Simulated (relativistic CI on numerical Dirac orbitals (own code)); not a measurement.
## Fe²⁺: relativistic CI calculation

- system: Fe²⁺.
- method: Dirac-Coulomb-Breit CI, KLI orbitals optimised for each configuration, model QED (radiative potential, 1s self-energy scaled to tabulated hydrogen-like ionisation energies), valence Slater integrals scaled by 0.7, one configuration in a parametric crystal field (relativistic CI on numerical Dirac orbitals, in-house)

## Input file
```
atom Fe  Z=26  charge=2  electrons=24
nucleus A=56  rms_radius_fm=3.7377
hamiltonian dirac-coulomb  breit=on  qed=on  c_scale=1
orbitals kli  potential=per-configuration
slater_scale 0.7
correlation none
mixing on
configurations
  [Ar] 3d6
end
crystal_field D3d 10Dq=14250 Dsigma=-560 Dtau=-440
```

The program writes its results to a structured record and prints no log; tables and figures of this report are taken from that record.

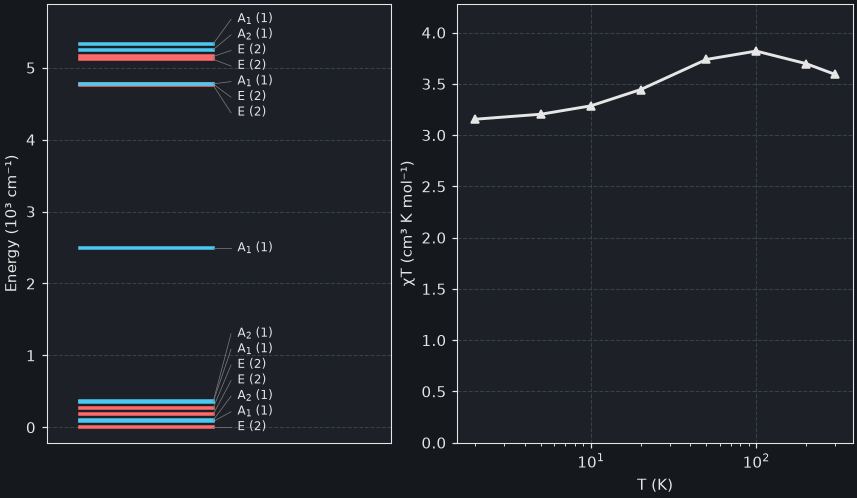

**Figure 1.** Fe²⁺ (3d⁶) in a field of D3d symmetry with 10Dq = 14,250, Dσ = −560, Dτ = −440 cm⁻¹. Labels give the double-group representation and, in brackets, the degeneracy; the lowest 15 of 141 levels are drawn. One open-shell configuration in a parametric field without covalency; powder susceptibility by Van Vleck's formula. The ground level is E, a doublet, with total spin S = 2.00 (from expectation values). The next level lies at 81 cm⁻¹ (A₁). The field lowers the ground state by 6,350 cm⁻¹ against the free ion. χT is 3.16 cm³ K mol⁻¹ at 2 K, 3.74 at 50 K and 3.59 at 300 K, an effective moment of 5.36 μB at room temperature.

## Summary

| quantity | value |
| --- | --- |
| outcome | converged |
| levels computed | 141 |
| hardware | 1 CPU thread, shared host |

## Notes

Limits: the configuration is the one typed, which at low charge need not be the free ion's ground configuration.
